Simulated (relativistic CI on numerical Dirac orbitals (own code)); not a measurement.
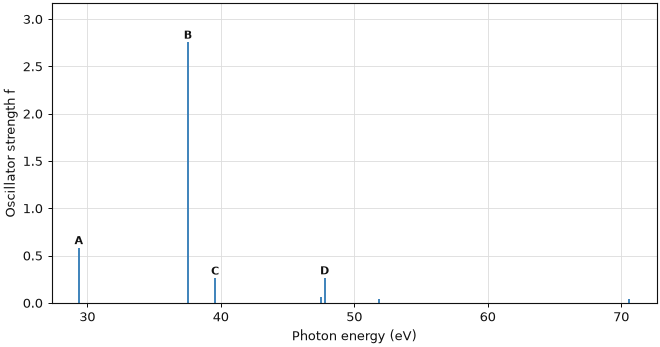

Computed spectrum: absorption lines from the lowest level (oscillator strengths f) of an atom or ion with 82 electrons. Computed by relativistic CI on Dirac orbitals, KLI exchange-only orbitals, Breit term, model QED, unscaled Slater integrals (in-house radial CI code).

Levels without a good LS label are named by their open jj subshells in square brackets.

Q: Which ion is it, and what are the lettered lines?

A: Th IX (Th⁸⁺). A: 6s 6p³ [6s 6p₃/₂] J = 1 ← 6s² 6p² [(6p₁/₂)²] J = 0, 29.38 eV, f = 0.58; B: 6s² 6p 6d [6p₁/₂ 6d₃/₂] J = 1 ← 6s² 6p² [(6p₁/₂)²] J = 0, 37.53 eV, f = 2.8; C: 6s 6p³ [6s 6p₁/₂ (6p₃/₂)²] J = 1 ← 6s² 6p² [(6p₁/₂)²] J = 0, 39.58 eV, f = 0.26; D: 6s² 6p 7s [6p₁/₂ 7s] J = 1 ← 6s² 6p² [(6p₁/₂)²] J = 0, 47.78 eV, f = 0.26.

Note: configurations can be misplaced by up to about 7 % of their energy; low levels that differ in the count of f electrons can be misplaced by several ten thousand cm⁻¹; only a limited list of configurations is included, so lower levels can be missing; only lines among the lowest 400 of 6471 levels are drawn, so those from 6s² 6p 5g, 6s 6p 5f 6d, 6p³ 5f and 6s² 6d² are incomplete.

Cost: the calculation behind this took 18 s of wall time on one thread of Arm Neoverse N1. The host was shared with other jobs, which can slow a run.
